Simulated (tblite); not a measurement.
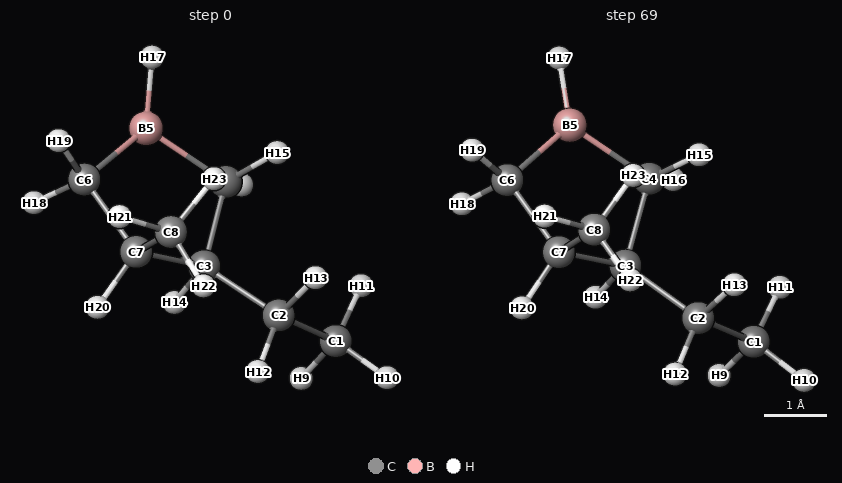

The structure of C$_{7}$H$_{15}$B before (left) and after (right) a relaxation, at one scale.

The picture is a ball-and-stick view, seen from a free direction.

All numbers below come from GFN2-xTB geometry optimisation, gas phase in tblite. 

Q: What changed between the two?

A: Over 69 geometry steps the energy falls by 10.1 kcal/mol. H17 moves most after the best rigid fit: 0.48 Å. Largest moves by element: H 0.48 Å, B 0.14 Å, C 0.13 Å. Near-neighbour distances that change, for instance: C2–H13 1.117 → 1.092 Å, C1–H11 1.111 → 1.087 Å, C3–C7 1.563 → 1.544 Å, C3–H14 1.116 → 1.097 Å. Among the angles between lasting bonds that change: C6–B5–H17 119.2° → 126.8°, C4–B5–H17 119.8° → 126.7°, B5–C6–H19 110.8° → 117.0°.

The GFN2-xTB geometry optimisation behind this (23 atoms in its input) took 0.89 s of wall time on one thread of Intel Xeon at 2.7 GHz, with a peak memory of 0.18 GiB. The host was shared with other jobs.
